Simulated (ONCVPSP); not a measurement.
# Run report: Pb, pseudopotential generation

Lead (Pb, Z = 82), core [Kr] 4d10 4f14 5s2, reference valence 5p6 5d10 6s2 6p1 (an ion of charge +1), valence charge 20. Level asked for: ONCV potential, PBE, scalar-relativistic, made with ONCVPSP 4.0.1.

### Input file
```
# ATOM AND REFERENCE CONFIGURATION
# atsym  z   nc   nv     iexc    psfile
  Pb 82.00   11    4        4      upf
#
#   n    l    f
    1    0    2.00
    2    0    2.00
    2    1    6.00
    3    0    2.00
    3    1    6.00
    3    2   10.00
    4    0    2.00
    4    1    6.00
    4    2   10.00
    4    3   14.00
    5    0    2.00
    5    1    6.00
    5    2   10.00
    6    0    2.00
    6    1    1.00
#
# PSEUDOPOTENTIAL AND OPTIMIZATION
# lmax
    2
#
#   l,   rc,      ep,       ncon, nbas, qcut
    0    1.60    0.00    3    7    4.30
    1    1.35    0.00    4    9    8.50
    2    1.35    0.00    4    8    6.50
#
# LOCAL POTENTIAL
# lloc, lpopt,  rc(5),   dvloc0
    4    3    0.95    0.00
#
# VANDERBILT-KLEINMAN-BYLANDER PROJECTORs
# l, nproj, debl
    0    2    2.70
    1    3    3.10
    2    2    2.70
#
# MODEL CORE CHARGE
# icmod, fcfact, rcfact
    0    0.00    0.00
#
# LOG DERIVATIVE ANALYSIS
# epsh1, epsh2, depsh
   -5.00    5.00    0.04
#
# OUTPUT GRID
# rlmax, drl
    6.00    0.01
#
# TEST CONFIGURATIONS
# ncnf
    4
# nvcnf
#   n    l    f
    4
    5    1    6.00
    5    2   10.00
    6    0    2.00
    6    1    2.00
#
    4
    5    1    6.00
    5    2   10.00
    6    0    2.00
    6    1    0.00
#
    4
    5    1    6.00
    5    2   10.00
    6    0    1.00
    6    1    0.00
#
    4
    5    1    5.00
    5    2   10.00
    6    0    2.00
    6    1    2.00
#
```

Command:
```bash
oncvpsp.x < Pb.dat > Pb.out
```

### Log (extracts)
```
ONCVPSP  (Optimized Norm-Conservinng Vanderbilt PSeudopotential)
scalar-relativistic version 4.0.1

#   n    l    f        energy (Ha)
    1    0    2.00    -3.2393189E+03
    2    0    2.00    -5.7961224E+02
    2    1    6.00    -4.9710609E+02
    3    0    2.00    -1.3935262E+02
    3    1    6.00    -1.1570125E+02
    3    2   10.00    -9.1608007E+01
    4    0    2.00    -3.1769844E+01
    4    1    6.00    -2.4020863E+01
    4    2   10.00    -1.5059869E+01
    4    3   14.00    -5.1668921E+00
    5    0    2.00    -5.5808346E+00
    5    1    6.00    -3.4375247E+00
    5    2   10.00    -1.0603104E+00
    6    0    2.00    -7.0661687E-01
    6    1    1.00    -3.6222222E-01

Reference configufation results
  iterations    20
  all-electron total energy (Ha)   -2.08816658D+04

Begin loop to  construct optimized pseudo wave functions
and semi-local pseudopoentials for all angular momenta

   Wellstate for l =  0  n =  8
     eigenvalue =   1.9934
     asymptotic potential =   2.4934
     half-point radius =  3.6204

Calculating optimized projector #   1

 for l=   0

    Fraction of norm inside rc  0.178402
    Optimizing pswf for qcut=   4.29 a_B^-1,  ecut=   9.20 Ha
    Residual kinetic energy error=  2.69D-03 Ha
 ERROR pspot:  first pseudo wave function has node,          program will stop
 ERROR pspot: try changing psp parameters for this l
```

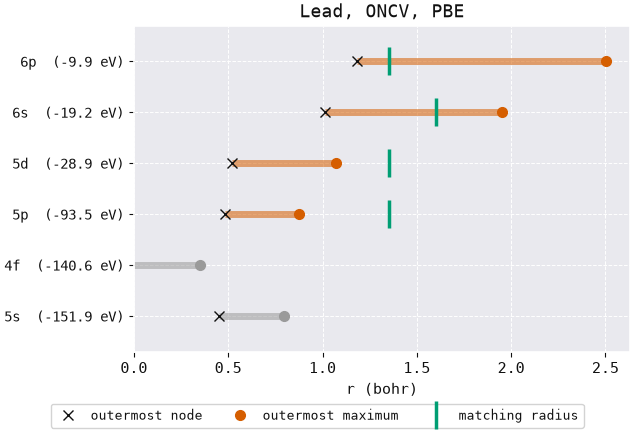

**Figure 1.** Outer shells of the all-electron reference atom: each bar runs from the outermost node (or the nucleus) to the outermost maximum of u(r); the tick is the radius chosen for the pseudo-wave. Shells without a tick have no pseudo-wave of their own. Levels, nodes and maxima are from ld1.x, scalar-relativistic.

- Radii against the shells: 5p: 1.35 bohr, outside the maximum; 5d: 1.35 bohr, outside the maximum; 6s: 1.60 bohr, between node and maximum; 6p: 1.35 bohr, between node and maximum.

### What the run reported

- outcome: ended with an error
- hardware: 1 CPU thread, shared host

### What went wrong

The generator stopped with the message “ERROR pspot: first pseudo wave function has node, program will stop”. In words: the optimised pseudo-wave of the first projector has a node, so the radial equation cannot be inverted for a potential. It was at work on the s channel when it stopped.

The ONCVPSP run behind this lasted 0.34 s of wall time on one thread (processor not recorded).
